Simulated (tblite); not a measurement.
# Geometry relaxation, with input and output: C$_{3}$H$_{7}$FO$_{2}$Si (part 1 of 2)

System: C$_{3}$H$_{7}$FO$_{2}$Si, SMILES CCOC(=O)[SiH2]F.
Method: GFN2-xTB geometry optimisation, gas phase (tblite 0.8.0).

It belongs to a series of runs on one base structure; here: H on O replaced by C2H5.

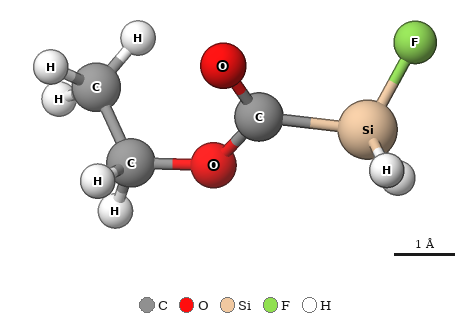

The input geometry (ball-and-stick view, seen at a tilt). Bond lengths as drawn: C–C 1.48 Å, C–H 1.10 to 1.14 Å, C–O 1.28 to 1.40 Å, C–Si 1.84 Å, F–Si 1.67 Å and H–Si 1.45 to 1.49 Å.

**Input**
```
{"job": {"kind": "relax", "xc": "GFN2-xTB", "basis": "xTB"}, "charge": 0, "multiplicity": 1}
C     -2.160200     0.306700     0.240900
C     -1.282200    -0.864200     0.427000
O      0.064600    -0.711000     0.076900
C      0.954300     0.215600     0.576000
O      0.549400     1.003200     1.495100
Si     2.685800     0.252800    -0.045500
F      3.224900     1.814400    -0.297700
H     -3.035300     0.005500    -0.371800
H     -1.676500     1.219200    -0.127200
H     -2.631500     0.558300     1.244700
H     -1.417400    -1.222100     1.487000
H     -1.683300    -1.715900    -0.191000
H      2.866800    -0.508800    -1.265800
H      3.539900    -0.354000     1.009200
```

The first line tells a small driver script what to run in tblite; the rest is the geometry in Å.

Machine: 1 CPU thread, shared host.

Launched with:
```bash
OMP_NUM_THREADS=1 python <driver script> task.json out
```

**What the program printed**
```
step      E/eV     max force
  0    -669.89620    6.231
  1    -670.25676    5.808
  2    -670.42985    1.436
  3    -670.46813    0.535
  4    -670.52069    0.806
  5    -670.56041    1.045
  6    -670.59091    0.517
  7    -670.60065    0.257
  8    -670.60741    0.320
  9    -670.61461    0.444
 10    -670.62016    0.300
 11    -670.62378    0.169
 12    -670.62718    0.231
 13    -670.63136    0.373
 14    -670.63597    0.355
 15    -670.63973    0.214
 16    -670.64256    0.145
 17    -670.64512    0.203
 18    -670.64729    0.200
 19    -670.64875    0.124
 20    -670.64967    0.093
 21    -670.65044    0.104
 22    -670.65134    0.118
 23    -670.65235    0.108
 24    -670.65322    0.081
 25    -670.65391    0.070
 26    -670.65467    0.087
 27    -670.65581    0.116
 28    -670.65762    0.134
 29    -670.65986    0.136
 30    -670.66196    0.096
 31    -670.66357    0.087
 32    -670.66497    0.094
 33    -670.66679    0.119
 34    -670.66891    0.119
 35    -670.67063    0.097
 36    -670.67183    0.106
 37    -670.67293    0.205
 38    -670.67445    0.116
 39    -670.67703    0.135
 40    -670.67845    0.158
 41    -670.68042    0.144
 42    -670.68240    0.115
 43    -670.68507    0.128
 44    -670.68786    0.156
 45    -670.68979    0.225
 46    -670.68948    0.410
 47    -670.69292    0.125
 48    -670.69399    0.101
 49    -670.69551    0.202
 50    -670.69625    0.171
 51    -670.69713    0.162
 52    -670.69795    0.083
 53    -670.69852    0.211
 54    -670.69983    0.092
 55    -670.70154    0.095
 56    -670.70340    0.132
 57    -670.70474    0.194
 58    -670.70629    0.095
 59    -670.70878    0.150
 60    -670.71014    0.126
 61    -670.71194    0.304
 62    -670.71502    0.155
 63    -670.72320    0.191
 64    -670.72823    0.275
 65    -670.73486    0.339
 66    -670.74079    0.343
 67    -670.75282    0.175
 68    -670.75846    0.187
 69    -670.76290    0.175
 70    -670.76682    0.233
 71    -670.77205    0.216
 72    -670.77616    0.171
 73    -670.77960    0.158
 74    -670.78176    0.160
 75    -670.78480    0.120
 76    -670.78703    0.176
 77    -670.79032    0.157
 78    -670.79169    0.165
 79    -670.79320    0.072
 80    -670.79370    0.051
 81    -670.79402    0.044
 82    -670.79423    0.040
 83    -670.79451    0.042
 84    -670.79484    0.056
 85    -670.79511    0.050
 86    -670.79526    0.046
 87    -670.79534    0.049
 88    -670.79542    0.043
 89    -670.79553    0.037
 90    -670.79561    0.027
 91    -670.79565    0.016
 92    -670.79567    0.017
 93    -670.79568    0.019
 94    -670.79570    0.017
 95    -670.79573    0.020
 96    -670.79576    0.018
 97    -670.79579    0.016
 98    -670.79583    0.019
 99    -670.79587    0.022
100    -670.79594    0.025
101    -670.79602    0.025
102    -670.79611    0.020
103    -670.79618    0.015
104    -670.79622    0.015
105    -670.79626    0.013
106    -670.79629    0.015
107    -670.79631    0.014
108    -670.79633    0.010
109    -670.79634    0.010
```

**Trajectory as extended XYZ (Å, eV, eV/Å), 34 of the 110 frames kept, from step=0 to step=109**
```
14
Properties=species:S:1:pos:R:3:forces:R:3 step=0 energy=-669.89620
C    -2.1602    0.3067    0.2409   -2.4020   1.4700   0.9830
C    -1.2822   -0.8642    0.4270   -0.2530  -1.8880   0.9710
O     0.0646   -0.7110    0.0769    2.1300   0.3290  -0.5500
C     0.9543    0.2156    0.5760   -4.8040   1.9250   3.4700
O     0.5494    1.0032    1.4951    1.6070  -2.3780  -2.8960
Si    2.6858    0.2528   -0.0455    2.1640   0.6220  -0.2600
F     3.2249    1.8144   -0.2977   -0.6960  -1.6230   0.2690
H    -3.0353    0.0055   -0.3718    0.6540   0.5690  -0.0320
H    -1.6765    1.2192   -0.1272   -0.1570  -0.5180  -0.0510
H    -2.6315    0.5583    1.2447    0.6340   0.1140  -1.0890
H    -1.4174   -1.2221    1.4870    0.6720   0.2150  -0.5770
H    -1.6833   -1.7159   -0.1910    0.8160   0.5440   0.2140
H     2.8668   -0.5088   -1.2658   -0.1180   0.1940  -0.2040
H     3.5399   -0.3540    1.0092   -0.2470   0.4260  -0.2480
14
Properties=species:S:1:pos:R:3:forces:R:3 step=3 energy=-670.46813
C    -2.2004    0.3258    0.2612   -0.0510  -0.1280   0.1140
C    -1.2884   -0.8913    0.4422    0.0390   0.0690   0.0320
O     0.0966   -0.7105    0.0637   -0.0350   0.0350  -0.0600
C     0.8891    0.2254    0.6027   -0.2030   0.3440   0.3280
O     0.5570    0.9916    1.4821   -0.1170  -0.3290  -0.2750
Si    2.7192    0.2559   -0.0462   -0.2060  -0.3540   0.0950
F     3.2070    1.7740   -0.2907   -0.2160  -0.4010   0.0810
H    -3.0238    0.0243   -0.3786    0.0110   0.3410  -0.2230
H    -1.6829    1.2027   -0.1288   -0.0980  -0.2660  -0.0390
H    -2.6214    0.5691    1.2286   -0.0250   0.3350   0.0770
H    -1.3930   -1.2202    1.4800    0.5290  -0.0490   0.0650
H    -1.6585   -1.7058   -0.1888    0.3980   0.0090  -0.0670
H     2.8636   -0.5015   -1.2737   -0.0640   0.1630  -0.1720
H     3.5352   -0.3399    1.0042    0.0370   0.2300   0.0450
14
Properties=species:S:1:pos:R:3:forces:R:3 step=7 energy=-670.60065
C    -2.2155    0.3116    0.2805    0.0960   0.0920  -0.0760
C    -1.2773   -0.8887    0.4515    0.0170  -0.0240  -0.0300
O     0.0927   -0.6928    0.0453   -0.0540   0.1610  -0.1460
C     0.8661    0.2361    0.6130   -0.0340  -0.0690   0.0660
O     0.5067    0.9806    1.4892   -0.1120   0.0370   0.0690
Si    2.6798    0.1874   -0.0334    0.0180  -0.0150   0.0090
F     3.1627    1.6999   -0.2753   -0.0800   0.0430  -0.0060
H    -3.0221    0.0847   -0.4135   -0.0310  -0.1120   0.1520
H    -1.6896    1.1599   -0.1389    0.2290   0.1140  -0.0210
H    -2.6257    0.6286    1.2373    0.0040  -0.0780  -0.1020
H    -1.2878   -1.2286    1.4915    0.0970   0.0220  -0.0060
H    -1.5844   -1.7078   -0.1997   -0.0590  -0.0890   0.0600
H     2.8467   -0.4723   -1.3110   -0.1220  -0.0380  -0.0740
H     3.5471   -0.2992    1.0214    0.0320  -0.0430   0.1030
14
Properties=species:S:1:pos:R:3:forces:R:3 step=10 energy=-670.62016
C    -2.2044    0.3203    0.2729    0.0920  -0.0790  -0.0260
C    -1.2722   -0.8900    0.4479   -0.0080   0.1180  -0.0810
O     0.0851   -0.6687    0.0216   -0.0180  -0.0970  -0.0870
C     0.8577    0.2328    0.6248   -0.0150   0.2680   0.1350
O     0.4835    0.9794    1.4984    0.0650  -0.2270  -0.1020
Si    2.6751    0.1731   -0.0291    0.0430   0.0350   0.0770
F     3.1430    1.6930   -0.2734   -0.0680  -0.0220  -0.0020
H    -3.0248    0.0802   -0.3992    0.0510  -0.0120  -0.0090
H    -1.6599    1.1662   -0.1431    0.0020  -0.0800   0.0210
H    -2.6245    0.6288    1.2255    0.0720   0.0140   0.0160
H    -1.2556   -1.2253    1.4912    0.0370   0.0830  -0.0500
H    -1.5809   -1.7201   -0.1919   -0.0560   0.0010   0.0780
H     2.8248   -0.4718   -1.3251   -0.1210   0.0070   0.0990
H     3.5524   -0.2983    1.0374   -0.0760  -0.0070  -0.0700
14
Properties=species:S:1:pos:R:3:forces:R:3 step=13 energy=-670.63136
C    -2.1912    0.3196    0.2669   -0.0930   0.0310   0.0430
C    -1.2652   -0.8832    0.4376    0.1020  -0.1110   0.0390
O     0.0842   -0.6587   -0.0016    0.1190   0.0670   0.0300
C     0.8544    0.2430    0.6273    0.0130  -0.2570  -0.2700
O     0.4696    0.9627    1.5093   -0.0630   0.0530   0.2010
Si    2.6724    0.1689   -0.0190   -0.1240   0.0510  -0.0300
F     3.1226    1.6895   -0.2729    0.0090   0.0770  -0.0080
H    -3.0186    0.0758   -0.3929    0.0430   0.0350  -0.1030
H    -1.6402    1.1610   -0.1446   -0.0400  -0.0160  -0.0490
H    -2.6116    0.6299    1.2192    0.0940   0.0220   0.0410
H    -1.2305   -1.2098    1.4831    0.0280   0.0880   0.0010
H    -1.5872   -1.7272   -0.1765   -0.0110   0.0220   0.0010
H     2.7932   -0.4712   -1.3188   -0.0820  -0.0200   0.0870
H     3.5475   -0.3007    1.0406    0.0060  -0.0420   0.0140
14
Properties=species:S:1:pos:R:3:forces:R:3 step=17 energy=-670.64512
C    -2.1801    0.3185    0.2625    0.0630   0.0010  -0.0430
C    -1.2459   -0.8835    0.4290   -0.0860   0.0530   0.0220
O     0.0919   -0.6475   -0.0340   -0.1170  -0.0770  -0.0220
C     0.8449    0.2394    0.6195   -0.0030   0.0510   0.1960
O     0.4516    0.9229    1.5337    0.0110  -0.1350  -0.0710
Si    2.6542    0.1793   -0.0073    0.0720   0.0520  -0.0130
F     3.0980    1.6998   -0.2733    0.0340   0.0460   0.0060
H    -3.0028    0.0782   -0.4050    0.0010   0.0290   0.0130
H    -1.6252    1.1521   -0.1578   -0.0290   0.0480  -0.0490
H    -2.5773    0.6365    1.2217   -0.0020  -0.0050  -0.0230
H    -1.1889   -1.1742    1.4805    0.0400  -0.0150   0.0740
H    -1.5930   -1.7344   -0.1581    0.0750  -0.0270  -0.0230
H     2.7345   -0.4776   -1.2962   -0.0150  -0.0450  -0.0250
H     3.5372   -0.3099    1.0426   -0.0440   0.0250  -0.0420
14
Properties=species:S:1:pos:R:3:forces:R:3 step=20 energy=-670.64967
C    -2.1743    0.3212    0.2576   -0.0010   0.0090  -0.0130
C    -1.2466   -0.8833    0.4315    0.0150   0.0170  -0.0060
O     0.0865   -0.6491   -0.0416    0.0420  -0.0090   0.0430
C     0.8431    0.2289    0.6261    0.0160   0.0120  -0.0100
O     0.4446    0.9015    1.5437   -0.0100  -0.0730   0.0570
Si    2.6529    0.1904   -0.0086   -0.0070  -0.0140  -0.0280
F     3.0973    1.7119   -0.2731    0.0090  -0.0200   0.0080
H    -2.9981    0.0829   -0.4091   -0.0200   0.0050   0.0320
H    -1.6254    1.1567   -0.1694    0.0060  -0.0050  -0.0070
H    -2.5662    0.6379    1.2198   -0.0300   0.0270  -0.0490
H    -1.1742   -1.1642    1.4883   -0.0320  -0.0050  -0.0410
H    -1.5861   -1.7387   -0.1556    0.0140  -0.0020   0.0510
H     2.7157   -0.4858   -1.2908    0.0070   0.0130  -0.0040
H     3.5302   -0.3107    1.0390   -0.0100   0.0450  -0.0310
14
Properties=species:S:1:pos:R:3:forces:R:3 step=23 energy=-670.65235
C    -2.1693    0.3240    0.2516   -0.0310   0.0100   0.0040
C    -1.2434   -0.8796    0.4311    0.0520  -0.0470  -0.0010
O     0.0894   -0.6510   -0.0432    0.0450   0.0310  -0.0190
C     0.8436    0.2254    0.6310   -0.0180  -0.0740  -0.0220
O     0.4374    0.8731    1.5618    0.0300   0.0230   0.1010
Si    2.6494    0.1946   -0.0128   -0.0670   0.0070  -0.0050
F     3.0962    1.7153   -0.2716    0.0110   0.0070  -0.0150
H    -2.9984    0.0866   -0.4069   -0.0220  -0.0290  -0.0320
H    -1.6223    1.1582   -0.1789    0.0230   0.0000  -0.0220
H    -2.5632    0.6450    1.2101   -0.0100   0.0400   0.0130
H    -1.1670   -1.1572    1.4871   -0.0480   0.0180   0.0230
H    -1.5791   -1.7430   -0.1443   -0.0330  -0.0050  -0.0060
H     2.7017   -0.4887   -1.2894    0.0150   0.0100  -0.0470
H     3.5244   -0.3031    1.0323    0.0530   0.0080   0.0280
14
Properties=species:S:1:pos:R:3:forces:R:3 step=26 energy=-670.65467
C    -2.1687    0.3265    0.2465    0.0090  -0.0250  -0.0080
C    -1.2394   -0.8800    0.4314   -0.0760   0.0200   0.0040
O     0.0937   -0.6525   -0.0424   -0.0850   0.0160   0.0010
C     0.8435    0.2180    0.6391    0.0170   0.0270   0.0810
O     0.4404    0.8496    1.5842    0.0570  -0.0340  -0.0050
Si    2.6430    0.1994   -0.0181    0.0550  -0.0160   0.0230
F     3.1001    1.7188   -0.2727   -0.0230  -0.0150  -0.0250
H    -3.0019    0.0856   -0.4081    0.0370  -0.0240  -0.0190
H    -1.6203    1.1592   -0.1890   -0.0080  -0.0450  -0.0120
H    -2.5645    0.6555    1.2029    0.0320   0.0090  -0.0070
H    -1.1729   -1.1518    1.4896   -0.0010   0.0240   0.0160
H    -1.5772   -1.7463   -0.1378   -0.0310   0.0020  -0.0310
H     2.6979   -0.4887   -1.2949    0.0000   0.0460  -0.0020
H     3.5257   -0.2938    1.0272    0.0160   0.0150  -0.0170
14
Properties=species:S:1:pos:R:3:forces:R:3 step=30 energy=-670.66196
C    -2.1701    0.3277    0.2289   -0.0220   0.0310  -0.0220
C    -1.2509   -0.8792    0.4360   -0.0190   0.0460   0.0400
O     0.0815   -0.6414   -0.0360    0.0060   0.0220   0.0930
C     0.8498    0.1894    0.6803    0.0220  -0.0090  -0.0420
O     0.4720    0.7706    1.6670    0.0300  -0.0660  -0.0560
Si    2.6373    0.2059   -0.0255    0.0360  -0.0210   0.0200
F     3.0992    1.7234   -0.2885   -0.0830   0.0030  -0.0230
H    -2.9997    0.0717   -0.4231   -0.0300   0.0300   0.0160
H    -1.6135    1.1422   -0.2284    0.0040  -0.0160  -0.0520
H    -2.5552    0.6933    1.1775   -0.0080  -0.0510  -0.0420
H    -1.1930   -1.1243    1.5020    0.0290  -0.0510  -0.0360
H    -1.5869   -1.7529   -0.1279    0.0250   0.0680   0.0460
H     2.6849   -0.4663   -1.3135   -0.0280   0.0480   0.0550
H     3.5440   -0.2604    1.0091    0.0380  -0.0340   0.0010
14
Properties=species:S:1:pos:R:3:forces:R:3 step=33 energy=-670.66679
C    -2.1690    0.3329    0.2108    0.0020   0.0110  -0.0110
C    -1.2564   -0.8699    0.4424    0.0820  -0.0050  -0.0090
O     0.0742   -0.6298   -0.0305    0.0650  -0.0530  -0.0840
C     0.8563    0.1673    0.7044    0.0130  -0.0440   0.0340
O     0.4914    0.6969    1.7240    0.0560   0.0360   0.0000
Si    2.6348    0.2084   -0.0234   -0.0260   0.0270   0.0480
F     3.0774    1.7283   -0.3021   -0.0770   0.0410  -0.0060
H    -3.0010    0.0688   -0.4323   -0.0700   0.0180  -0.0060
H    -1.6032    1.1273   -0.2683   -0.0140   0.0350  -0.0470
H    -2.5442    0.7154    1.1531   -0.0600   0.0320   0.0230
H    -1.1889   -1.1060    1.5070   -0.0320  -0.0300   0.0640
H    -1.5879   -1.7506   -0.1091    0.0040   0.0090  -0.0070
H     2.6559   -0.4460   -1.3159   -0.0080  -0.0230  -0.0230
H     3.5601   -0.2434    0.9977    0.0650  -0.0510   0.0230
14
Properties=species:S:1:pos:R:3:forces:R:3 step=36 energy=-670.67183
C    -2.1720    0.3416    0.1849    0.0180  -0.0190   0.0270
C    -1.2596   -0.8583    0.4532   -0.0110  -0.0290  -0.0380
O     0.0725   -0.6244   -0.0191    0.0310   0.0160   0.0390
C     0.8736    0.1271    0.7435    0.0250   0.0000   0.0930
O     0.5380    0.6032    1.8004    0.0210  -0.0120  -0.0960
Si    2.6352    0.2169   -0.0184    0.0480  -0.0230  -0.0120
F     3.0424    1.7433   -0.3233   -0.0920   0.0140   0.0510
H    -3.0147    0.0650   -0.4442    0.0380   0.0010   0.0460
H    -1.5998    1.1124   -0.3294   -0.0810   0.0080   0.0330
H    -2.5440    0.7497    1.1198   -0.0050   0.0700  -0.0450
H    -1.2063   -1.0902    1.5225   -0.0090   0.0640  -0.0300
H    -1.5915   -1.7429   -0.0890    0.0040  -0.0530  -0.0470
H     2.6301   -0.4184   -1.3231    0.0040  -0.0350   0.0200
H     3.5954   -0.2254    0.9802    0.0080  -0.0010  -0.0430
14
Properties=species:S:1:pos:R:3:forces:R:3 step=40 energy=-670.67845
C    -2.1718    0.3439    0.1756   -0.0250   0.0460  -0.0300
C    -1.2593   -0.8554    0.4517   -0.0040   0.0390   0.0000
O     0.0796   -0.6237   -0.0101    0.0050   0.0360   0.0870
C     0.8939    0.0999    0.7694   -0.0930   0.0160   0.0710
O     0.5654    0.5614    1.8355    0.0410  -0.0640  -0.1390
Si    2.6445    0.2136   -0.0154   -0.0530  -0.0030  -0.0070
F     2.9903    1.7550   -0.3215   -0.0490  -0.0080   0.0610
H    -3.0196    0.0631   -0.4406   -0.0260  -0.0710  -0.0150
H    -1.6141    1.1090   -0.3591    0.0260   0.0140  -0.0060
H    -2.5472    0.7839    1.0949    0.0690  -0.0270   0.0280
H    -1.2148   -1.0713    1.5242   -0.0010   0.0050  -0.0240
H    -1.5887   -1.7464   -0.0879    0.0380   0.0500   0.0100
H     2.6164   -0.4124   -1.3228    0.0290  -0.0480  -0.0050
H     3.6248   -0.2210    0.9639    0.0430   0.0150  -0.0310
14
Properties=species:S:1:pos:R:3:forces:R:3 step=43 energy=-670.68507
C    -2.1754    0.3587    0.1402    0.0330  -0.0250  -0.0260
C    -1.2648   -0.8339    0.4564    0.0370   0.0470   0.0130
O     0.0818   -0.6102    0.0176   -0.0030   0.0120  -0.1240
C     0.9212    0.0393    0.8273    0.0140   0.0750   0.0810
O     0.6244    0.4371    1.9270    0.0180  -0.0410  -0.0650
Si    2.6458    0.2101   -0.0103   -0.0660   0.0010   0.0460
F     2.8874    1.7729   -0.3173   -0.0060  -0.0500   0.0770
H    -3.0339    0.0442   -0.4454   -0.0120  -0.0110   0.0080
H    -1.6214    1.0946   -0.4382    0.0070  -0.0180  -0.0340
H    -2.5296    0.8458    1.0442    0.0520  -0.0460   0.0270
H    -1.2275   -1.0292    1.5296   -0.0760  -0.0100   0.1020
H    -1.5782   -1.7385   -0.0693   -0.0090   0.0560  -0.0100
H     2.5809   -0.3962   -1.3260    0.0490  -0.0550  -0.0010
H     3.6888   -0.1953    0.9222   -0.0370   0.0650  -0.0950
14
Properties=species:S:1:pos:R:3:forces:R:3 step=46 energy=-670.68948
C    -2.1737    0.3711    0.1045    0.0620  -0.0600   0.0760
C    -1.2616   -0.8062    0.4608   -0.0030  -0.1190   0.0500
O     0.0873   -0.5926    0.0344   -0.0810   0.0490  -0.0910
C     0.9408   -0.0064    0.8762    0.1030  -0.0730  -0.2970
O     0.6662    0.3195    1.9977   -0.0940   0.1060   0.3850
Si    2.6252    0.2089   -0.0087    0.0930  -0.0960  -0.0640
F     2.7988    1.7820   -0.2820    0.0040   0.0960  -0.0190
H    -3.0436    0.0175   -0.4457    0.0480   0.1330   0.0830
H    -1.6279    1.0838   -0.5087   -0.0270  -0.0420  -0.0990
H    -2.4886    0.8884    1.0067   -0.0810   0.0030  -0.0490
H    -1.2531   -0.9834    1.5411   -0.0010   0.0070  -0.0100
H    -1.5636   -1.7197   -0.0521   -0.0570  -0.0270  -0.0360
H     2.5620   -0.4095   -1.3223    0.0020   0.0170   0.0390
H     3.7311   -0.1539    0.8559    0.0330   0.0050   0.0320
14
Properties=species:S:1:pos:R:3:forces:R:3 step=50 energy=-670.69625
C    -2.1693    0.3734    0.0919   -0.0280   0.0270  -0.0060
C    -1.2637   -0.8018    0.4689   -0.0140   0.0200  -0.0250
O     0.0849   -0.5745    0.0451    0.0160   0.0180   0.0480
C     0.9558   -0.0341    0.9033   -0.0520   0.0220   0.0750
O     0.6960    0.2520    2.0461    0.0370  -0.0650  -0.1540
Si    2.6302    0.2048   -0.0071    0.0020   0.0590   0.0160
F     2.7551    1.7868   -0.2819    0.0130  -0.0120   0.0080
H    -3.0483    0.0242   -0.4406   -0.0350  -0.0060   0.0200
H    -1.6340    1.0632   -0.5580    0.0180  -0.0550   0.0020
H    -2.4888    0.9182    0.9748    0.0210   0.0340   0.0130
H    -1.2646   -0.9674    1.5507    0.0170  -0.0150  -0.0230
H    -1.5654   -1.7159   -0.0460   -0.0050  -0.0120   0.0070
H     2.5495   -0.3964   -1.3247    0.0060  -0.0250   0.0030
H     3.7621   -0.1329    0.8353    0.0050   0.0100   0.0160
14
Properties=species:S:1:pos:R:3:forces:R:3 step=53 energy=-670.69852
C    -2.1679    0.3870    0.0585   -0.0150  -0.0110   0.0060
C    -1.2655   -0.7764    0.4756   -0.0140  -0.0030  -0.0120
O     0.0867   -0.5429    0.0689    0.0220   0.0020   0.0140
C     0.9794   -0.0891    0.9528    0.0020   0.0190   0.1000
O     0.7474    0.1104    2.1199    0.0340  -0.0680  -0.1970
Si    2.6241    0.2074   -0.0003    0.0170  -0.0050   0.0380
F     2.6543    1.7970   -0.2549    0.0380  -0.0010  -0.0260
H    -3.0653    0.0171   -0.4283   -0.0360   0.0010   0.0410
H    -1.6401    1.0242   -0.6504   -0.0220  -0.0380   0.0680
H    -2.4557    0.9783    0.9234    0.0400   0.0710  -0.0620
H    -1.2810   -0.9259    1.5594    0.0050  -0.0030  -0.0160
H    -1.5571   -1.7010   -0.0268    0.0070  -0.0180  -0.0050
H     2.5228   -0.3999   -1.3169    0.0010   0.0240   0.0410
H     3.8172   -0.0866    0.7771   -0.0780   0.0310   0.0090
```

Time and hardware: the GFN2-xTB geometry optimisation behind this (14 atoms in its input) took 0.48 s on one thread of Arm Neoverse V2, with a peak memory of 0.18 GiB. The machine was shared with other jobs.
